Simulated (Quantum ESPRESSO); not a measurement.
# Bands of WTeSe along high-symmetry lines

A single layer of WTeSe with a hexagonal cell, 3.5 Å from its lowest to its highest nuclei, a = 3.440 Å in the plane. The plot shows bands calculated in Quantum ESPRESSO with the PBE functional (a plane-wave cutoff of 1415 eV). Dots are the computed points. Zero is the top of the valence band.

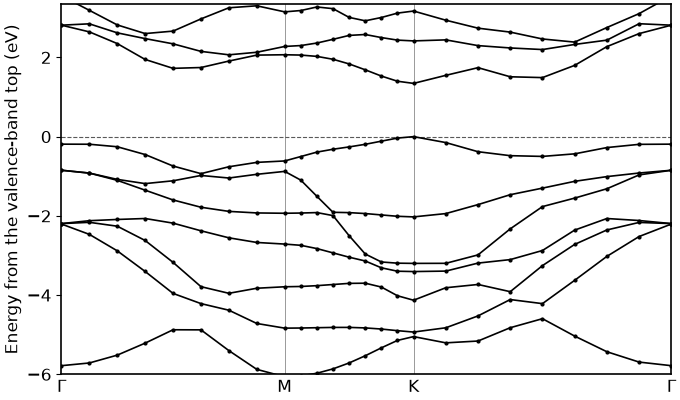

Both band edges lie at K on this path. The smallest gap on the path, 1.34 eV, is a vertical one to within 0.01 eV. Gaps from PBE tend to fall short of measured ones, often by a third or more. Spin–orbit coupling is left out.

| point | highest filled (eV) | lowest empty (eV) | difference (eV) |
| --- | --- | --- | --- |
| Γ | −0.19 | 2.81 | 3.00 |
| M | −0.61 | 2.07 | 2.68 |
| K | 0.00 | 1.34 | 1.34 |

Measured cost of this study's runs, whether or not they are used above (Quantum ESPRESSO's pw.x, PBE, TeWSe, 3 atoms, cutoff 104 Ry), all on 4 MPI ranks of Arm Neoverse V2, shared host:

| run | k-mesh | wall time |
| --- | --- | --- |
| SCF | 12×12×1 | 1.8 min |
| bands at fixed density | – | 31 s |

Each time is that of one step. Some steps read the files of earlier runs, which need not all be listed here.

[This study's Quantum ESPRESSO runs used version 7.5.]
